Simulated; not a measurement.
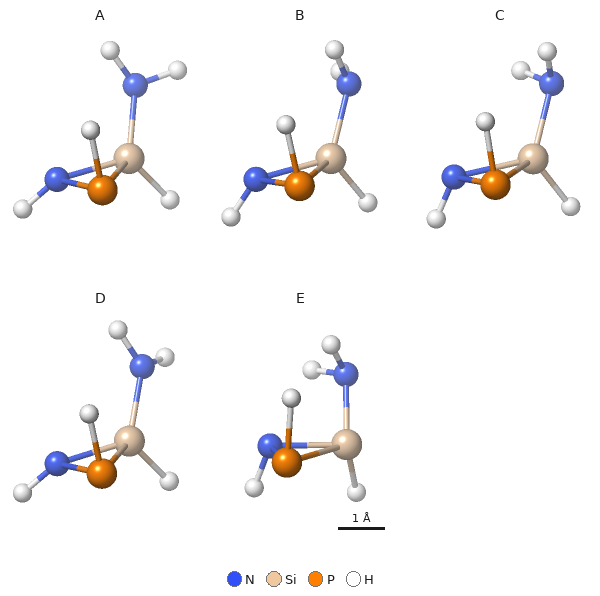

5 geometries from one relaxation of SiPN$_{2}$H$_{5}$, in shuffled order. Style: ball-and-stick. Shown from a free direction.

The run was meant to prepare an end point of a later path (torsion) calculation, from a guessed geometry; whether the relaxed structure still is that end point isn't judged here.

Level of theory: RKS PBE/def2-SVP. Settings: no spin polarisation; force threshold 0.015 eV/Å; at most 40 steps.

Order the frames from highest to lowest energy.

Answer. E, C, B, D, A. They are steps 0, 3, 8, 16, 25, at +51.2 kcal/mol, +4.04 kcal/mol, +1.69 kcal/mol, +0.81 kcal/mol relative to the last. After 21 accepted moves (25 points after the start) the energy has fallen by 51.2 kcal/mol. The largest force component goes from 6.4 to 0.0091 eV/Å. The line search rejected the trial steps at points 6, 11, 13, 19 of the run, counted from 0. An H atom moves most after the best rigid fit: 1.47 Å. By element the largest moves are H 1.47 Å, N 0.49 Å, Si 0.43 Å, P 0.43 Å. Among the contacts that change: N–P 1.653 → 1.831 Å, N–Si 1.621 → 1.730 Å, H–N 1.084 → 1.022 Å, N–Si 1.676 → 1.714 Å. Among the angles between lasting bonds that change: Si–N–H 106.5° → 138.9°, N–Si–N 92.5° → 115.9°, N–Si–H 101.8° → 123.4°.

Timing: the PBE/def2-SVP relaxation behind this (9 atoms in its input) took 50 s (wall time) on one thread of Intel Xeon Platinum 8488C (Sapphire Rapids), with a peak memory of 0.14 GiB. Launch command: `dft run input.yaml --threads 1 --pin off --max-ram 2048MiB --backend cpu --events-out ev --progress --plain --runs-dir out`. The host was shared, and the program was a development build.
